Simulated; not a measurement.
**A workflow on C2H7Al (SMILES [CH3][AlH][CH3])**

Aim: a geometry optimisation (singlet C2H7Al, wB97X-V/def2-SVP), then a structure relaxation (doublet C2H7Al+, U-wB97X-V/def2-SVP), then a structure relaxation (doublet C2H7Al−, U-wB97X-V/def2-SVP), then a geometry optimisation (doublet CH3, U-wB97X-V/def2-SVP), then a geometry optimisation (doublet CH4Al, U-wB97X-V/def2-SVP), then a geometry optimisation (doublet C2H6Al, U-wB97X-V/def2-SVP), then a geometry optimisation (doublet C2H6Al, U-wB97X-V/def2-SVP) of C2H7Al and its partners. 

Program for the calculation: unnamed code.

### 1 The system as given

C2H7Al: 10 atoms, total charge 0, spin state singlet. As SMILES, `[CH3][AlH][CH3]`. The coordinates come from a PBE0-D4/def2-TZVP relaxation. The run starts from this shape.

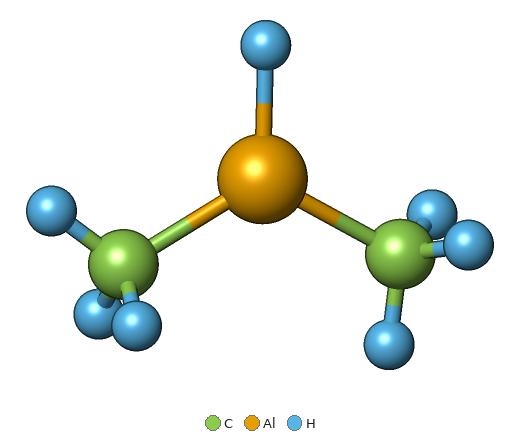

Viewed from a chosen angle; carbon green, aluminium amber, hydrogen blue.

### 2 A structure relaxation at wB97X-V/def2-SVP (paw set gaussian, start density atoms) (run 1)

File in.yaml:

```yaml
crystal:
  periodic: [false, false, false]
  atoms:
    - {symbol: C, position_ang: [-1.219100, 0.923600, -0.783300]}
    - {symbol: Al, position_ang: [0.496800, 0.021800, -0.536400]}
    - {symbol: C, position_ang: [0.903900, -0.949000, 1.109700]}
    - {symbol: H, position_ang: [-2.054000, 0.233200, -0.621200]}
    - {symbol: H, position_ang: [-1.337000, 1.368500, -1.773800]}
    - {symbol: H, position_ang: [-1.340300, 1.723700, -0.043600]}
    - {symbol: H, position_ang: [1.605700, 0.078800, -1.681200]}
    - {symbol: H, position_ang: [0.069000, -0.980000, 1.814000]}
    - {symbol: H, position_ang: [1.201900, -1.980900, 0.894300]}
    - {symbol: H, position_ang: [1.756300, -0.490900, 1.624500]}
basis:
  gaussian:
    orbitals: def2-SVP
hamiltonian:
  xc: {name: wB97X-V}
relax: {}
```

Command:

```sh
$ dft run in.yaml --threads 1 --pin off --max-ram 3480MiB --events-out events.jsonl --progress --plain --runs-dir runs
```

Standard output:

```text
Warning: RAYON_NUM_THREADS=1 ignored (pool sized by the plan → 1); use --threads N
The last accepted step is kept in runs//last_step.txt (removed where the run ends without a failure and the disk answers)
[... 46 lines left out ...]
Total energy: -8779.80966422 eV, -322.6520539913 hartree
[... 10 lines left out ...]
Dipole moment:    -0.095230    -0.004803     0.098833 e Å
```

Run time: 38 s. Hardware: 1 thread of Arm Neoverse V1, shared host; peak memory 0.22 GiB.

Steps, from the record of the run:

```csv
step,energy from the first frame kept (eV),largest force (eV/Å)
1,0.0000,0.3607
2,-0.0108,0.0920
3,-0.0118,0.0039
```

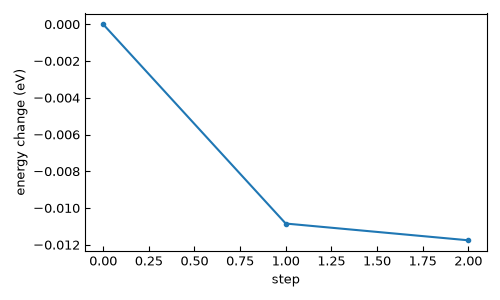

Energy along the run.

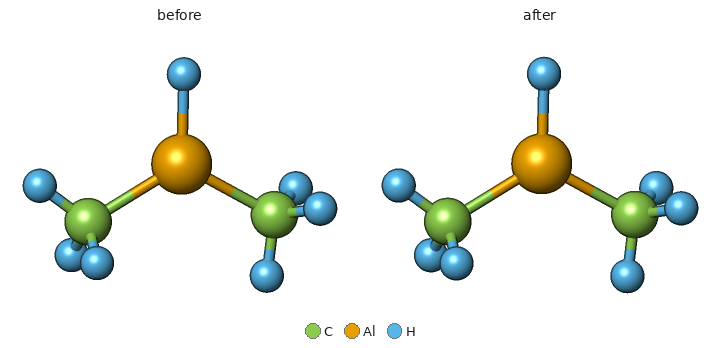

Before and after, at one scale.

After the run. Bond lengths: C1–Al2 1.962 Å, Al2–C3 1.962 Å, C1–H4 1.106 Å, C1–H5 1.103 Å, C1–H6 1.106 Å, Al2–H7 1.595 Å, C3–H8 1.103 Å, C3–H9 1.106 Å, C3–H10 1.106 Å. Some angles: C1–Al2–C3 121.2°, C1–Al2–H7 120.3°, C3–Al2–H7 118.5°, Al2–C1–H4 111.2°, Al2–C1–H5 113.7°, Al2–C1–H6 110.6°, Al2–C3–H8 113.7°, Al2–C3–H9 111.2°, Al2–C3–H10 110.7°, H4–C1–H5 107.7°.

### 3 The doublet cation: a geometry optimisation at U-wB97X-V/def2-SVP (paw set gaussian, start density atoms) (run 2)

File job.yaml:

```yaml
crystal:
  periodic: [false, false, false]
  atoms:
    - {symbol: C, position_ang: [-1.219100, 0.923600, -0.783300]}
    - {symbol: Al, position_ang: [0.496800, 0.021800, -0.536400]}
    - {symbol: C, position_ang: [0.903900, -0.949000, 1.109700]}
    - {symbol: H, position_ang: [-2.054000, 0.233200, -0.621200]}
    - {symbol: H, position_ang: [-1.337000, 1.368500, -1.773800]}
    - {symbol: H, position_ang: [-1.340300, 1.723700, -0.043600]}
    - {symbol: H, position_ang: [1.605700, 0.078800, -1.681200]}
    - {symbol: H, position_ang: [0.069000, -0.980000, 1.814000]}
    - {symbol: H, position_ang: [1.201900, -1.980900, 0.894300]}
    - {symbol: H, position_ang: [1.756300, -0.490900, 1.624500]}
basis:
  gaussian:
    orbitals: def2-SVP
total_charge: 1
magnetization:
  spin_polarized: true
  initial_magnetization: 1
hamiltonian:
  xc: {name: wB97X-V}
relax: {}
```

Command:

```sh
$ dft run job.yaml --threads 1 --pin off --max-ram 3480MiB --events-out events.jsonl --progress --plain --runs-dir runs
```

Standard output:

```text
Warning: RAYON_NUM_THREADS=1 ignored (pool sized by the plan → 1); use --threads N
The last accepted step is kept in runs//last_step.txt (removed where the run ends without a failure and the disk answers)
[... 133 lines left out ...]
Total energy: -8770.49658836 eV, -322.3098047661 hartree
[... 10 lines left out ...]
Dipole moment:     0.220048    -0.155191     0.127329 e Å
```

It took 3.9 min on 1 thread of Arm Neoverse V1, shared host; peak memory 0.32 GiB.

Step by step:

```csv
step,energy from the first frame kept (eV),largest force (eV/Å)
1,0.0000,2.9258
2,-0.6868,0.8137
3,-0.7343,0.4315
4,-0.7531,0.1078
5,-0.7546,0.1136
6,-0.7604,0.1881
7,-0.7341,1.2927
8,-0.7770,0.3104
9,-0.7868,0.4309
10,-0.7947,0.9410
11,-0.8014,0.4932
12,-0.8277,0.2206
13,-0.8325,0.1222
14,-0.8342,0.0272
15,-0.8345,0.0111
```

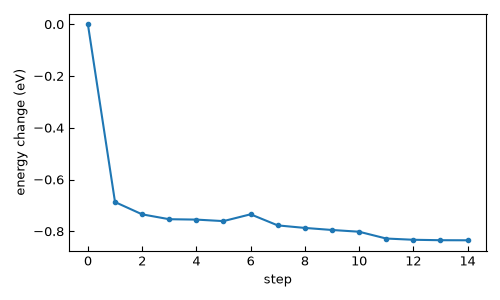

Energy along the run.

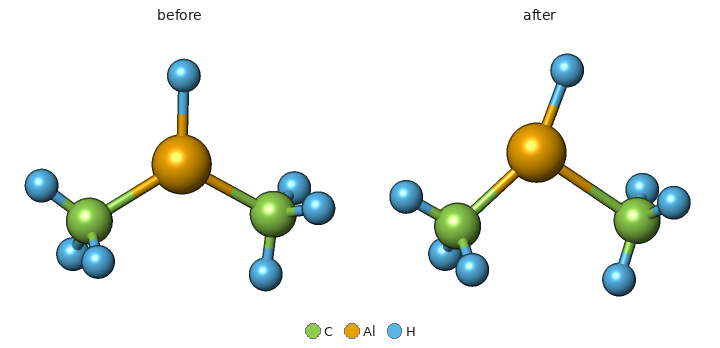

Before and after, at one scale.

After the run. Bond lengths: C1–Al2 1.923 Å, Al2–C3 2.267 Å, C1–H4 1.103 Å, C1–H5 1.105 Å, C1–H6 1.103 Å, Al2–H7 1.561 Å, C3–H8 1.097 Å, C3–H9 1.102 Å, C3–H10 1.102 Å. Some angles: C1–Al2–C3 104.1°, C1–Al2–H7 152.1°, C3–Al2–H7 103.8°, Al2–C1–H4 111.6°, Al2–C1–H5 108.3°, Al2–C1–H6 111.8°, Al2–C3–H8 106.8°, Al2–C3–H9 94.1°, Al2–C3–H10 94.5°, H4–C1–H5 108.4°.

### 4 The doublet anion: a structure relaxation at U-wB97X-V/def2-SVP (paw set gaussian, start density atoms) (run 3)

in.yaml, as its differences from that of step 2:

```diff
@@ -16,2 +16,6 @@
     orbitals: def2-SVP
+total_charge: -1
+magnetization:
+  spin_polarized: true
+  initial_magnetization: 1
 hamiltonian:
```

Command:

```sh
$ dft run in.yaml --threads 1 --pin off --max-ram 3480MiB --events-out events.jsonl --progress --plain --runs-dir runs
```

Standard output:

```text
Warning: RAYON_NUM_THREADS=1 ignored (pool sized by the plan → 1); use --threads N
The last accepted step is kept in runs//last_step.txt (removed where the run ends without a failure and the disk answers)
[... 125 lines left out ...]
Total energy: -8779.45612446 eV, -322.6390616449 hartree
[... 10 lines left out ...]
Dipole moment:    -0.273523     0.197054     0.513229 e Å
```

It took 3.4 min on 1 thread of Arm Neoverse V1, shared host; peak memory 0.32 GiB.

Steps, from the record of the run:

```csv
step,energy from the first frame kept (eV),largest force (eV/Å)
1,0.0000,0.9854
2,-0.1321,0.6087
3,-0.3481,1.2969
4,-0.5155,0.6832
5,-0.6400,0.6000
6,-0.6999,0.2873
7,-0.7136,0.2424
8,-0.7265,0.2075
9,-0.7327,0.0826
10,-0.7336,0.0431
11,-0.7339,0.0118
12,-0.7340,0.0120
13,-0.7339,0.0453
14,-0.7340,0.0040
```

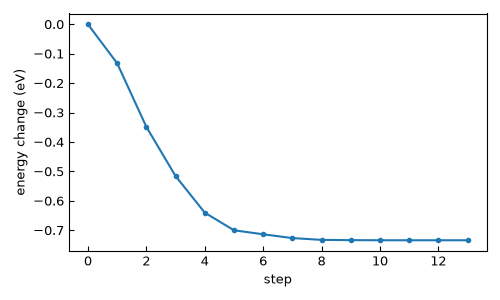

Energy along the run.

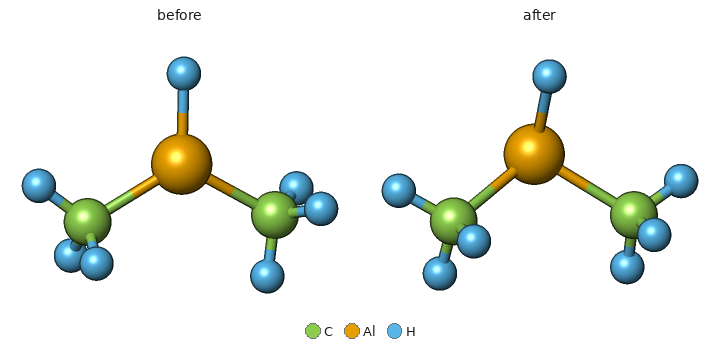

Before and after, at one scale.

After the run. Bond lengths: C1–Al2 2.041 Å, Al2–C3 2.041 Å, C1–H4 1.108 Å, C1–H5 1.108 Å, C1–H6 1.111 Å, Al2–H7 1.657 Å, C3–H8 1.108 Å, C3–H9 1.108 Å, C3–H10 1.111 Å. Some angles: C1–Al2–C3 108.9°, C1–Al2–H7 109.4°, C3–Al2–H7 109.4°, Al2–C1–H4 112.4°, Al2–C1–H5 112.7°, Al2–C1–H6 111.1°, Al2–C3–H8 112.4°, Al2–C3–H9 112.7°, Al2–C3–H10 111.1°, H4–C1–H5 106.8°.

### 5 CH3: a geometry optimisation at U-wB97X-V/def2-SVP (paw set gaussian, start density atoms) (run 4)

File in.yaml:

```yaml
crystal:
  periodic: [false, false, false]
  atoms:
    - {symbol: C, position_ang: [0.903900, -0.949000, 1.109700]}
    - {symbol: H, position_ang: [0.069000, -0.980000, 1.814000]}
    - {symbol: H, position_ang: [1.201900, -1.980900, 0.894300]}
    - {symbol: H, position_ang: [1.756300, -0.490900, 1.624500]}
basis:
  gaussian:
    orbitals: def2-SVP
hamiltonian:
  xc: {name: wB97X-V}
relax: {}
magnetization:
  spin_polarized: true
  initial_magnetization: 1
```

Command:

```sh
$ dft run in.yaml --threads 1 --pin off --max-ram 3480MiB --events-out events.jsonl --progress --plain --runs-dir runs
```

Standard output:

```text
Warning: RAYON_NUM_THREADS=1 ignored (pool sized by the plan → 1); use --threads N
The last accepted step is kept in runs//last_step.txt (removed where the run ends without a failure and the disk answers)
[... 53 lines left out ...]
Total energy: -1082.71831552 eV, -39.7891642024 hartree
[... 4 lines left out ...]
Dipole moment:     0.000043    -0.000090     0.000152 e Å
```

Run time: 9 s. Hardware: 1 thread of Arm Neoverse V1, shared host; peak memory 0.12 GiB.

Step by step:

```csv
step,energy from the first frame kept (eV),largest force (eV/Å)
1,0.0000,2.2890
2,-0.3022,1.0935
3,-0.3930,0.0242
4,-0.3931,0.0057
```

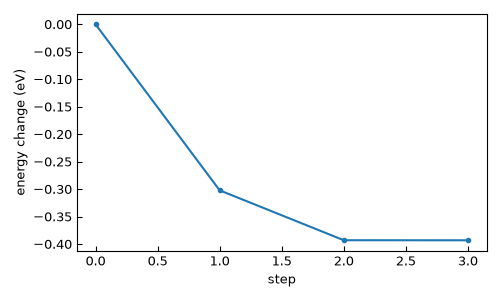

Energy along the run.

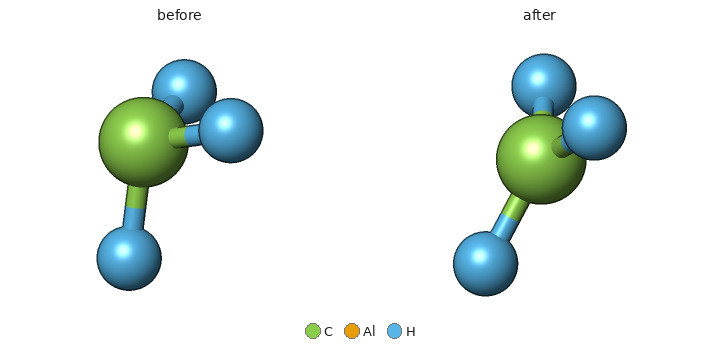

Before and after, at one scale.

After the run. Bond lengths: C1–H2 1.092 Å, C1–H3 1.092 Å, C1–H4 1.092 Å. Angles: H2–C1–H3 120.0°, H2–C1–H4 120.0°, H3–C1–H4 120.0°.

[end of part 1 of 2]
